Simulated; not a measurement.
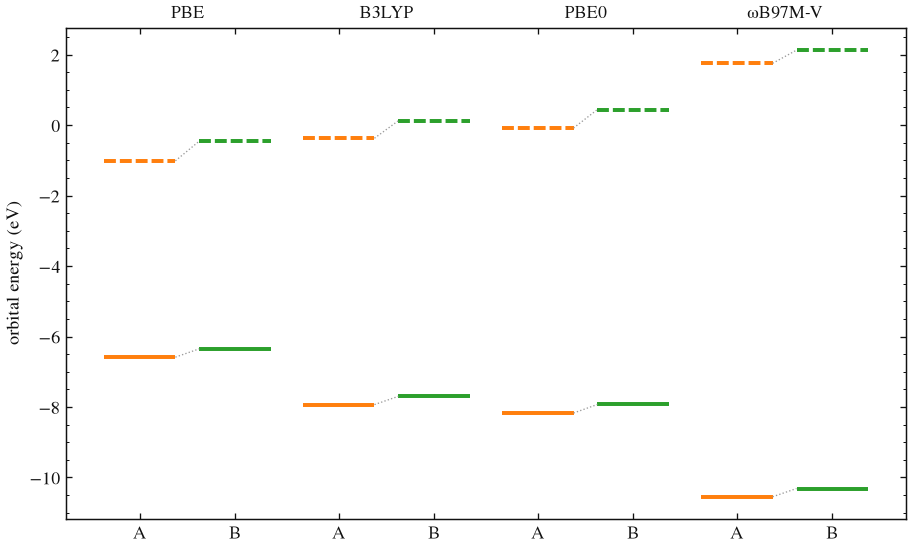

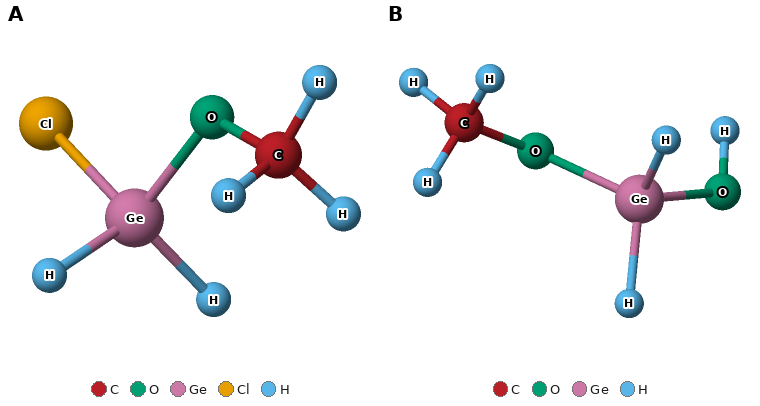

One change: A, CH₅ClGeO (SMILES C[O][GeH2][Cl]), becomes B, CH₆GeO₂ (SMILES C[O][GeH2][OH]). Cl on Ge is replaced by OH. HOMO (solid) and LUMO (dashed) computed in def2-TZVPP at PBE0-D4/def2-TZVP geometries, both minima by their frequencies, gas phase. Empty levels above zero depend strongly on the basis.

### What does the change do to HOMO and LUMO?

PBE: the HOMO rises by 0.24 eV, the LUMO rises by 0.56 eV, and the separation goes from 5.57 to 5.90 eV. B3LYP: the HOMO rises by 0.23 eV, the LUMO rises by 0.50 eV, and the separation goes from 7.56 to 7.82 eV. PBE0: the HOMO rises by 0.24 eV, the LUMO rises by 0.53 eV, and the separation goes from 8.09 to 8.37 eV. ωB97M-V: the HOMO rises by 0.23 eV, the LUMO rises by 0.37 eV, and the separation goes from 12.30 to 12.44 eV.

### Do the functionals agree on the effect?

They agree on the direction for both levels; the HOMO shift lies between 0.23 and 0.24 eV and the LUMO shift between 0.37 and 0.56 eV, while the separations themselves differ by up to 6.7 eV between functionals.

Note: one conformer of each flexible molecule.
